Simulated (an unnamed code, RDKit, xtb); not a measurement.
# C4H6OSSi: ranking a sample of isomers

Which of a sample of isomers of C4H6OSSi is the most stable in the gas at 298.15 K, and what are its properties? The sample is small against all isomers, and the most stable one of this formula need not be in it.

Plan: many cheap relaxations first (GFN2-xTB), then density-functional screening, relaxation at PBE0-D3(BJ)/def2-SVP, vibrations (at GFN2-xTB) and a final energy. The numbers are computed, not measured.

**1. Candidates**

Isomers were taken from a list of plausible structures; this is a sample, not all of them. That gives 11 candidates.

| label | SMILES | spin |
| --- | --- | --- |
| c009 | O=C1CSC=C1[SiH3] | singlet |
| c166 | O=C[C@@H]1[SiH2]C=CS1 | singlet |
| c223 | C[Si@@H]1C=CC(=S)O1 | singlet |
| c372 | O[SiH2]c1cccs1 | singlet |
| c387 | [SiH3]Oc1ccsc1 | singlet |
| c540 | O=C1CC=C1S[SiH3] | singlet |
| c616 | C=C[SiH2]OC=C=S | singlet |
| c672 | C#C[C@@H]1CO[SiH2]S1 | singlet |
| c682 | C#CCC(=O)[SiH2]S | singlet |
| c816 | O=C1CS/C1=C\[SiH3] | singlet |
| c934 | C#C/C=C\[Si@H](O)S | singlet |

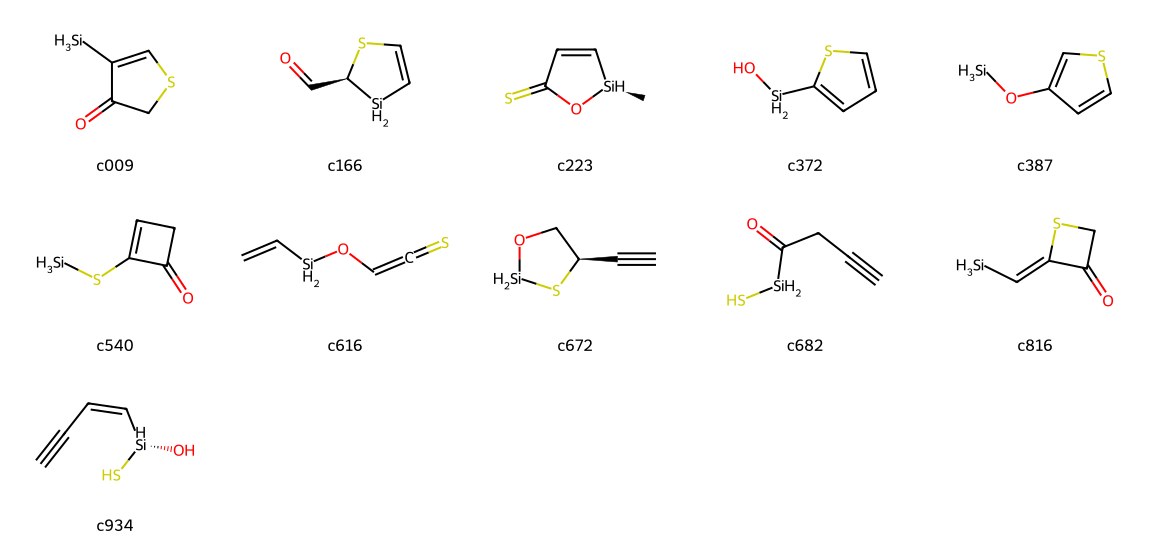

Structural formulas of the candidates.

Candidates are built by distance geometry, with a force field where one applies, in up to four conformers (letters a to d).

**2. Search with GFN2-xTB**

All 23 starts are relaxed the same way. One of them, c672a (taken from a list of plausible isomers, embedded by distance geometry and MMFF94), in full:

Input file start.xyz:

```xyz
13
c672a
C     -1.187572     1.435168    -0.490722
C     -0.278698     0.642069    -0.481602
C      0.847301    -0.345170    -0.580253
C      1.042792    -0.935452    -1.972107
O      0.108097    -1.915839    -2.289556
S      0.575793    -1.759224     0.552107
Si    -0.292508    -2.928322    -0.969861
H     -2.034303     2.099974    -0.453437
H      1.766820     0.202547    -0.276868
H      0.945070    -0.176454    -2.752684
H      2.045419    -1.382433    -2.127965
H      0.543906    -4.204240    -1.103798
H     -1.702841    -3.073657    -0.806323
```

Command:

```bash
xtb start.xyz --gfn 2 --opt
```

The log of the run, cut to the lines that bear on the results:

```text
* xtb version 6.7.1
[...]
          :  # basis functions                  46          :
[...]
          :  # electrons                        38          :
[...]
          :  Hamiltonian                  GFN2-xTB          :
[...]
          :  net charge                          0          :
          :  unpaired electrons                  0          :
[...]
   *** convergence criteria satisfied after 14 iterations ***
[...]
   *** GEOMETRY OPTIMIZATION CONVERGED AFTER 14 ITERATIONS ***
[...]
   *** convergence criteria satisfied after 3 iterations ***
[...]
         ::                     SUMMARY                     ::
         :::::::::::::::::::::::::::::::::::::::::::::::::::::
         :: total energy             -20.670545785593 Eh    ::
         :: gradient norm              0.000905129794 Eh/a0 ::
         :: HOMO-LUMO gap              4.159277174674 eV    ::
         ::.................................................::
         :: SCC energy               -20.948574986463 Eh    ::
         :: -> isotropic ES            0.041874037150 Eh    ::
         :: -> anisotropic ES          0.000421787519 Eh    ::
         :: -> anisotropic XC          0.008871416421 Eh    ::
         :: -> dispersion             -0.011412824888 Eh    ::
         :: repulsion energy           0.278029200871 Eh    ::
         :: add. restraining           0.000000000000 Eh    ::
         :: total charge              -0.000000000000 e     ::
         :::::::::::::::::::::::::::::::::::::::::::::::::::::
[...]
        19        2.0000           -0.3700792             -10.0704 (HOMO)
        20                         -0.2172286              -5.9111 (LUMO)
[...]
     #   Z          covCN         q      C6AA      α(0)
     1   6          1.909    -0.096    33.749     9.382
     2   6          2.033    -0.026    31.684     9.091
     3   6          3.866     0.036    19.920     6.347
     4   6          3.875     0.097    18.947     6.189
     5   8          1.622    -0.365    20.204     6.067
     6  16          1.956    -0.319   154.933    20.950
     7  14          3.654     0.562    95.969    18.780
     8   1          0.928     0.086     1.921     2.167
     9   1          0.924     0.062     2.178     2.308
    10   1          0.924     0.046     2.374     2.410
    11   1          0.924     0.032     2.555     2.500
    12   1          0.921    -0.059     4.327     3.253
    13   1          0.922    -0.056     4.235     3.219
[...]
     #   Z sym  total        # sym  WBO       # sym  WBO       # sym  WBO
 ---------------------------------------------------------------------------
     1   6      3.973 --     2      2.879     8      0.969
     2   6      3.978 --     1      2.879     3      1.062
     3   6      3.983 --     2      1.062     4      0.978     6      0.960
                             9      0.949
     4   6      3.947 --     5      0.994     3      0.978    11      0.973
                            10      0.964
     5   8      2.270 --     7      1.139     4      0.994
     6  16      2.121 --     3      0.960     7      0.948
     7  14      3.853 --     5      1.139     6      0.948    12      0.877
                            13      0.876
     8   1      0.992 --     1      0.969
     9   1      0.996 --     3      0.949
    10   1      0.998 --     4      0.964
[...]
molecular dipole:
                 x           y           z       tot (Debye)
 q only:       -0.137      -0.092      -0.391
   full:       -0.134       0.136      -0.810       2.115
molecular quadrupole (traceless):
[...]
          | TOTAL ENERGY              -20.670545785593 Eh   |
          | GRADIENT NORM               0.000905129794 Eh/α |
          | HOMO-LUMO GAP               4.159277174674 eV   |
           -------------------------------------------------
[...]
```

**3. Distinct minima at GFN2-xTB**

23 of the 23 relaxations converged; 1 ended on a minimum already found. 22 distinct structures remain:

| label | start | SMILES after | spin | energy (kcal/mol) |
| --- | --- | --- | --- | --- |
| c387b | drawn | [SiH3]Oc1ccsc1 | singlet | 0.0 |
| c387a | drawn | [SiH3]Oc1ccsc1 | singlet | 0.1 |
| c372a | drawn | O[SiH2]c1cccs1 | singlet | 9.5 |
| c672a | drawn | C#C[C@@H]1CO[SiH2]S1 | singlet | 20.8 |
| c223a | drawn | C[Si@@H]1C=CC(=S)O1 | singlet | 22.4 |
| c009a | drawn | O=C1CSC=C1[SiH3] | singlet | 38.1 |
| c934a | drawn | C#C/C=C\[Si@H](O)S | singlet | 45.2 |
| c540a | drawn | O=C1CC=C1S[SiH3] | singlet | 45.2 |
| c934b | drawn | C#C/C=C\[Si@H](O)S | singlet | 45.9 |
| c934c | drawn | C#C/C=C\[Si@H](O)S | singlet | 46.5 |
| c934d | drawn | C#C/C=C\[Si@H](O)S | singlet | 46.6 |
| c816a | drawn | O=C1CS/C1=C\[SiH3] | singlet | 58.5 |
| c166a | drawn | O=C[C@@H]1[SiH2]C=CS1 | singlet | 60.3 |
| c166c | drawn | O=C[C@@H]1[SiH2]C=CS1 | singlet | 61.9 |
| c616d | drawn | C=C[SiH2]OC=C=S | singlet | 62.2 |
| c616c | drawn | C=C[SiH2]OC=C=S | singlet | 62.8 |
| c616b | drawn | C=C[SiH2]OC=C=S | singlet | 63.3 |
| c616a | drawn | C=C[SiH2]OC=C=S | singlet | 63.4 |
| c682a | drawn | C#CCC(=O)[SiH2]S | singlet | 70.9 |
| c682b | drawn | C#CCC(=O)[SiH2]S | singlet | 71.8 |
| c682d | drawn | C#CCC(=O)[SiH2]S | singlet | 72.2 |
| c682c | drawn | C#CCC(=O)[SiH2]S | singlet | 73.4 |

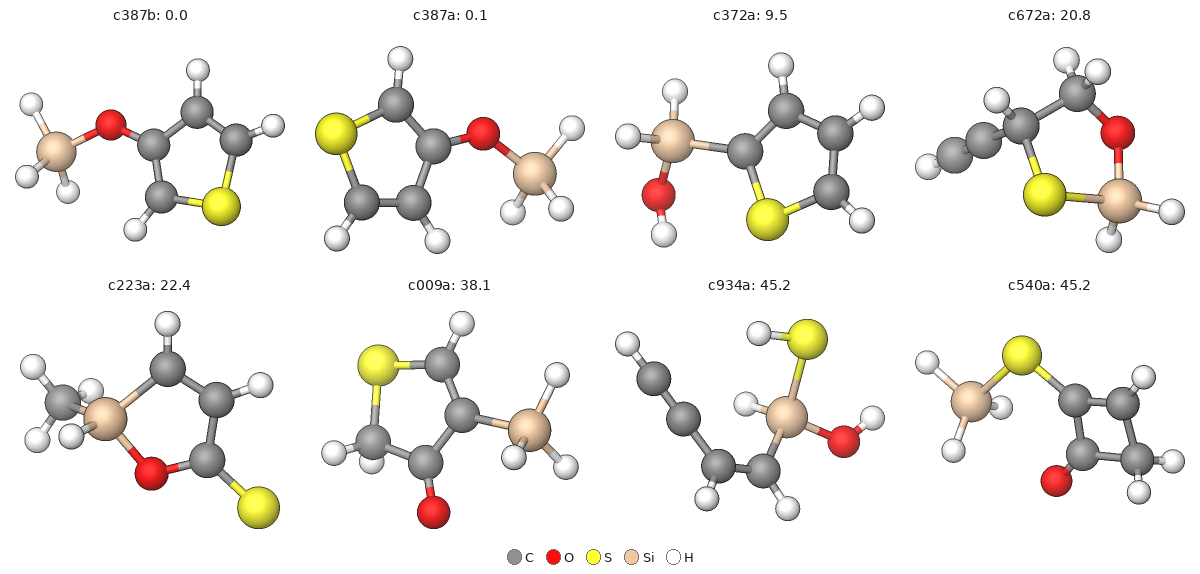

The 8 lowest minima that did not fall apart, with their GFN2-xTB energies in kcal/mol.

**4. Screening with a density functional**

A choice of the minima (the low ones first, few conformers of a pattern, up to a cap) and the lowest that fell apart get a single point at r2SCAN-D4/def2-SVP on the tight-binding geometry, and one at HF/STO-3G for comparison. The lowest singlets are also tried as triplets at the same geometry (label ending in t). The first, c387b:

Input file input.yaml:

```yaml
crystal:
  periodic: [false, false, false]
  atoms:
    - {symbol: C, position_ang: [0.461935, -1.566315, -0.330128]}
    - {symbol: C, position_ang: [-0.568616, -1.814944, 0.620047]}
    - {symbol: C, position_ang: [-0.637628, -3.120269, 0.973973]}
    - {symbol: C, position_ang: [1.142228, -2.697845, -0.665605]}
    - {symbol: O, position_ang: [0.692143, -0.332833, -0.807666]}
    - {symbol: S, position_ang: [0.541053, -4.075500, 0.166409]}
    - {symbol: Si, position_ang: [1.770869, 0.252962, -1.876238]}
    - {symbol: H, position_ang: [1.372750, 1.649229, -1.845107]}
    - {symbol: H, position_ang: [3.139107, 0.017309, -1.410863]}
    - {symbol: H, position_ang: [1.599056, -0.382101, -3.184388]}
    - {symbol: H, position_ang: [-1.208617, -1.040935, 1.001044]}
    - {symbol: H, position_ang: [-1.311135, -3.587592, 1.663575]}
    - {symbol: H, position_ang: [1.958267, -2.793191, -1.352416]}
basis:
  gaussian:
    orbitals: def2-SVP
scf:
  lower_state_search: off
hamiltonian:
  xc: r2scan
  dispersion: d4
```

Command:

```bash
dft run input.yaml --threads 4 --pin off --max-ram 7830MiB --events-out events.jsonl --progress --plain --runs-dir runs
```

The log of the run, cut to the lines that bear on the results:

```text
Warning: RAYON_NUM_THREADS=4 ignored (pool sized by the plan → 4); use --threads N
Functional definition: r2SCAN
  name "r2SCAN"
[...]
1524 factors; their error is unknown
[...]
mean field -24990.27691099 eV, -918.3757374607 hartree, gradient 3.8e-6 eV, S^2 0.000000; 0 other end points of the search recorded, 0 dependent functions left out
reference -24990.27692186 eV, -918.3757378604 hartree; 34, 34 occupied and 102, 102 virtual orbitals, 1524 factors
Total energy: -24990.37618976 eV, -918.3793858883 hartree
Checks for a lower state left out: stability, starts, cluster_reference, orbital_swaps, neighbouring_geometries, increment
```

It took 1.9 s on 4 threads of Arm Neoverse V1, shared host; peak memory 0.18 GiB.

Relative energies in kcal/mol, each column from its lowest structure that stays in one piece:

| label | SMILES | spin | GFN2-xTB | HF/STO-3G | r2SCAN-D4/def2-SVP |
| --- | --- | --- | --- | --- | --- |
| c372a | O[SiH2]c1cccs1 | singlet | 9.5 | 7.6 | 0.0 |
| c223a | C[Si@@H]1C=CC(=S)O1 | singlet | 22.4 | 0.0 | 2.1 |
| c387b | [SiH3]Oc1ccsc1 | singlet | 0.0 | 9.8 | 16.6 |
| c387a | [SiH3]Oc1ccsc1 | singlet | 0.1 | 11.1 | 17.2 |
| c672a | C#C[C@@H]1CO[SiH2]S1 | singlet | 20.8 | 24.1 | 39.2 |
| c223at | C[Si@@H]1C=CC(=S)O1 | triplet | – | – | 52.7 |
| c372at | O[SiH2]c1cccs1 | triplet | – | – | 85.1 |
| c387bt | [SiH3]Oc1ccsc1 | triplet | – | – | 102.0 |

**5. Third filter: density-functional geometries**

3 candidates are relaxed at PBE0-D3(BJ)/def2-SVP (chosen among the lowest in one piece). The first, c372a:

Input file input.yaml:

```yaml
crystal:
  periodic: [false, false, false]
  atoms:
    - {symbol: C, position_ang: [-0.370153, -0.238779, 0.128318]}
    - {symbol: C, position_ang: [-0.900622, 0.225962, -1.037832]}
    - {symbol: C, position_ang: [-0.918048, -0.723069, -2.082785]}
    - {symbol: C, position_ang: [-0.390992, -1.915162, -1.705537]}
    - {symbol: O, position_ang: [-0.399115, -0.311762, 3.016003]}
    - {symbol: S, position_ang: [0.131050, -1.892528, -0.070140]}
    - {symbol: Si, position_ang: [-0.112754, 0.668517, 1.754977]}
    - {symbol: H, position_ang: [-0.047705, -1.196582, 3.062595]}
    - {symbol: H, position_ang: [1.268710, 1.159313, 1.785712]}
    - {symbol: H, position_ang: [-1.118062, 1.706953, 1.917806]}
    - {symbol: H, position_ang: [-1.275201, 1.229033, -1.140785]}
    - {symbol: H, position_ang: [-1.305896, -0.526626, -3.066793]}
    - {symbol: H, position_ang: [-0.275320, -2.811446, -2.282248]}
basis:
  gaussian: {orbitals: def2-SVP}
hamiltonian: {xc: pbe0, dispersion: d3bj}
scf: {lower_state_search: "off"}
relax: {f_tol: 0.006}
```

Command:

```bash
dft run input.yaml --threads 4 --pin off --max-ram 7830MiB --events-out events.jsonl --progress --plain --runs-dir runs
```

The log of the run, cut to the lines that bear on the results:

```text
Warning: RAYON_NUM_THREADS=4 ignored (pool sized by the plan → 4); use --threads N
[...]
Functional definition: PBE0
  name "PBE0"
[...]
1483 factors; integrals over basis functions are off by at most 5.2e-4 eV
[...]
mean field -24981.62158661 eV, -918.0576601565 hartree, gradient 3.6e-6 eV, S^2 0.000000; 0 other end points of the search recorded, 0 dependent functions left out
[...]
reference -24981.62161586 eV, -918.0576612317 hartree; 34, 34 occupied and 102, 102 virtual orbitals, 1483 factors
relax step   1: F+E_penalty+E_count = -24981.96829774 eV  Δ(F+E_penalty+E_count) = +0.000e0 eV  max|allowed force component| = 1.121e0 eV/Å  Δτ_max = 0.0000 Å  (16 SCF iters, accepted)
[...]
relax step   8: F+E_penalty+E_count = -24982.10149366 eV  Δ(F+E_penalty+E_count) = +4.738e-3 eV  max|allowed force component| = 6.772e-1 eV/Å  Δτ_max = 0.1956 Å  (20 SCF iters, rejected (line search))
[...]
Atom 4 at    -0.937957     0.143307     2.897639 Å, force     0.003980    -0.002401    -0.003658 eV/Å
Atom 5 at     0.874794    -1.471648    -0.504134 Å, force     0.002873    -0.003294    -0.002619 eV/Å
Atom 6 at     0.149066     0.611518     1.723861 Å, force    -0.002662     0.000607     0.004698 eV/Å
Atom 7 at    -1.040155    -0.804654     3.024595 Å, force    -0.001480     0.002179     0.001263 eV/Å
Atom 8 at     1.557211     0.284793     2.107235 Å, force     0.000765     0.000027     0.000395 eV/Å
Atom 9 at    -0.039887     2.079601     1.593898 Å, force     0.000001     0.000996    -0.000041 eV/Å
Atom 10 at    -1.993169     0.712314    -0.629191 Å, force    -0.000609     0.001254     0.000060 eV/Å
Atom 11 at    -1.890558    -0.865818    -2.742242 Å, force    -0.000119     0.000285    -0.000230 eV/Å
Atom 12 at     0.214033    -2.464829    -2.645973 Å, force     0.000506    -0.000372    -0.000197 eV/Å
Dipole moment:    -0.081241    -0.306287    -0.241525 e Å
Checks for a lower state left out: stability, starts, cluster_reference, orbital_swaps, neighbouring_geometries, increment
```

Wall time 65 s (4 threads of Arm Neoverse V1, shared host); peak memory 0.35 GiB.

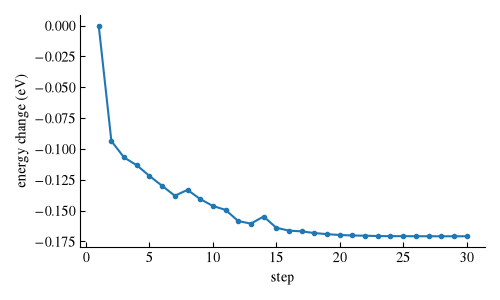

Energy along the run, all evaluated steps.

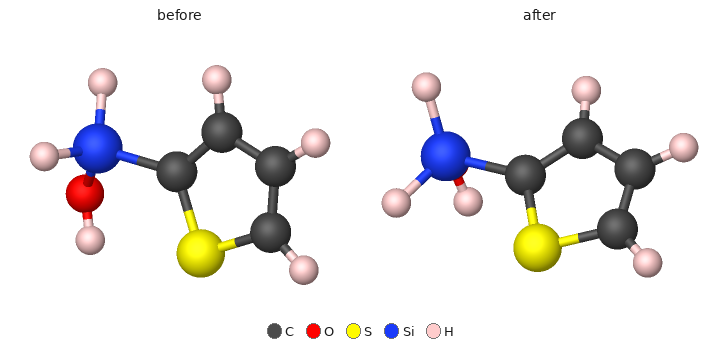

Before and after, at one scale.

After the run. Bond lengths: C1–C2 1.382 Å, C2–C3 1.419 Å, C3–C4 1.373 Å, C1–S6 1.728 Å, C4–S6 1.711 Å, C1–Si7 1.864 Å, O5–Si7 1.667 Å, O5–H8 0.962 Å, Si7–H9 1.496 Å, Si7–H10 1.486 Å, C2–H11 1.092 Å, C3–H12 1.091 Å, C4–H13 1.090 Å. Some angles: C1–C2–C3 113.6°, C2–C1–S6 109.7°, C2–C1–Si7 128.7°, S6–C1–Si7 121.5°, C2–C3–C4 112.2°, C3–C4–S6 111.5°, C1–S6–C4 92.9°, C1–Si7–O5 112.4°, C1–C2–H11 122.8°, C3–C2–H11 123.6°.

**6. The relaxed candidates**

| label | spin | r2SCAN-D4/def2-SVP (kcal/mol) | PBE0-D3(BJ)/def2-SVP, relaxed (kcal/mol) | time |
| --- | --- | --- | --- | --- |
| c372a | singlet | 0.0 | 0.0 | 65 s |
| c223a | singlet | 2.1 | 3.7 | 15 s |
| c387b | singlet | 16.6 | 17.0 | 20 s |

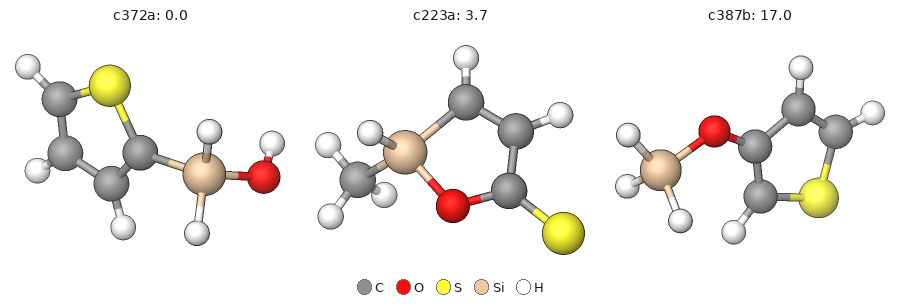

The relaxed structures, with energies at PBE0-D3(BJ)/def2-SVP in kcal/mol.

**7. Vibrations and thermal terms**

The lowest few in one piece go on as finalists. In this search the thermal terms come from GFN2-xTB at its own nearest minimum. The first, c372a:

Input file start.xyz:

```xyz
13
c372a
C     -0.165489    -0.225804     0.088542
C     -1.208832    -0.029018    -0.796123
C     -1.159016    -0.877229    -1.932896
C     -0.074150    -1.718709    -1.905920
O     -0.937957     0.143307     2.897639
S      0.874794    -1.471648    -0.504134
Si     0.149066     0.611518     1.723861
H     -1.040155    -0.804654     3.024595
H      1.557211     0.284793     2.107235
H     -0.039887     2.079601     1.593898
H     -1.993169     0.712314    -0.629191
H     -1.890558    -0.865818    -2.742242
H      0.214033    -2.464829    -2.645973
```

Command:

```bash
xtb start.xyz --gfn 2 --ohess tight
```

The log of the run, cut to the lines that bear on the results:

```text
* xtb version 6.7.1
[...]
          :  # basis functions                  46          :
[...]
          :  # electrons                        38          :
[...]
          :  Hamiltonian                  GFN2-xTB          :
[...]
          :  net charge                          0          :
          :  unpaired electrons                  0          :
[...]
   *** convergence criteria satisfied after 14 iterations ***
[...]
   *** GEOMETRY OPTIMIZATION CONVERGED AFTER 47 ITERATIONS ***
[...]
   *** convergence criteria satisfied after 3 iterations ***
[...]
         ::                     SUMMARY                     ::
         :::::::::::::::::::::::::::::::::::::::::::::::::::::
         :: total energy             -20.688878366216 Eh    ::
         :: gradient norm              0.000321369589 Eh/a0 ::
         :: HOMO-LUMO gap              3.752335939394 eV    ::
         ::.................................................::
         :: SCC energy               -20.947297302365 Eh    ::
         :: -> isotropic ES            0.037435636558 Eh    ::
         :: -> anisotropic ES          0.003336903051 Eh    ::
         :: -> anisotropic XC          0.006432527478 Eh    ::
         :: -> dispersion             -0.011151540276 Eh    ::
         :: repulsion energy           0.258418936149 Eh    ::
         :: add. restraining           0.000000000000 Eh    ::
         :: total charge              -0.000000000000 e     ::
         :::::::::::::::::::::::::::::::::::::::::::::::::::::
[...]
        19        2.0000           -0.3842841             -10.4569 (HOMO)
        20                         -0.2463883              -6.7046 (LUMO)
[...]
molecular dipole:
                 x           y           z       tot (Debye)
 q only:       -0.105      -0.218       0.343
   full:       -0.533      -0.441       0.056       1.764
molecular quadrupole (traceless):
[...]
          | TOTAL ENERGY              -20.688878366223 Eh   |
          | TOTAL ENTHALPY            -20.594569256953 Eh   |
          | TOTAL FREE ENERGY         -20.636811830249 Eh   |
          | GRADIENT NORM               0.000321395008 Eh/α |
[...]
```

Hardware: 4 threads of Arm Neoverse V1, shared host.

**8. Thermal terms of the finalists**

As xtb prints them, at 298.15 K, with its own treatment of low modes:

| label | SMILES | spin | lowest mode (cm⁻¹) | zero-point (kcal/mol) | G − E (kcal/mol) |
| --- | --- | --- | --- | --- | --- |
| c372a | O[SiH2]c1cccs1 | singlet | 38 | 53.4 | 32.7 |
| c223a | C[Si@@H]1C=CC(=S)O1 | singlet | 79 | 55.2 | 34.4 |
| c387b | [SiH3]Oc1ccsc1 | singlet | 58 | 52.4 | 31.8 |

**9. Last filter: a higher level**

Each finalist gets a single point at CCSD(T)/def2-SVP + MP2/def2-TZVPP - MP2/def2-SVP.

c372a, CCSD(T)/def2-SVP:

Input file input.yaml:

```yaml
crystal:
  periodic: [false, false, false]
  atoms:
    - {symbol: C, position_ang: [-0.165489, -0.225804, 0.088542]}
    - {symbol: C, position_ang: [-1.208832, -0.029018, -0.796123]}
    - {symbol: C, position_ang: [-1.159016, -0.877229, -1.932896]}
    - {symbol: C, position_ang: [-0.074150, -1.718709, -1.905920]}
    - {symbol: O, position_ang: [-0.937957, 0.143307, 2.897639]}
    - {symbol: S, position_ang: [0.874794, -1.471648, -0.504134]}
    - {symbol: Si, position_ang: [0.149066, 0.611518, 1.723861]}
    - {symbol: H, position_ang: [-1.040155, -0.804654, 3.024595]}
    - {symbol: H, position_ang: [1.557211, 0.284793, 2.107235]}
    - {symbol: H, position_ang: [-0.039887, 2.079601, 1.593898]}
    - {symbol: H, position_ang: [-1.993169, 0.712314, -0.629191]}
    - {symbol: H, position_ang: [-1.890558, -0.865818, -2.742242]}
    - {symbol: H, position_ang: [0.214033, -2.464829, -2.645973]}
basis:
  gaussian:
    orbitals: def2-SVP
correlation:
  method: ccsd_t
  frozen_orbitals: {C: 1, H: 0, O: 1, S: 5, Si: 5}
```

Command:

```bash
dft run input.yaml --threads 4 --pin off --max-ram 7830MiB --events-out events.jsonl --progress --plain --runs-dir runs
```

The log of the run, cut to the lines that bear on the results:

```text
Warning: RAYON_NUM_THREADS=4 ignored (pool sized by the plan → 4); use --threads N
Functional definition: HF
  name "HF"
[...]
1348 factors; integrals over basis functions are off by at most 1.4e-3 eV
[...]
mean field -24923.66766307 eV, -915.9278927490 hartree, gradient 3.6e-6 eV, S^2 0.000000; 0 other end points of the search recorded, 0 dependent functions left out; unrestricted orbitals would lower it
15 core orbitals not correlated: weight in the atoms' cores, before any rotation towards them, 1.000 or more for the frozen orbitals, at most 0.000 for the correlated occupied ones
reference -24923.66766307 eV, -915.9278927490 hartree; 19, 19 occupied and 102, 102 virtual orbitals, 1348 factors
second order -25.57157441 eV of doubles, -0.00000000 eV of singles
cycle   1  -25.94600390 eV  change   -3.7e-1 eV  update   1.3e-1
[...]
cycle  10  -26.86313128 eV  change    3.1e-6 eV  update   2.5e-5
perturbative correction -1.05036432 eV, -0.0386001769 hartree
Total energy: -24951.58115867 eV, -916.9536947918 hartree
```

Wall time 20 s (4 threads of Arm Neoverse V1, shared host); peak memory 0.95 GiB.

(Continued in part 2 of 2.)
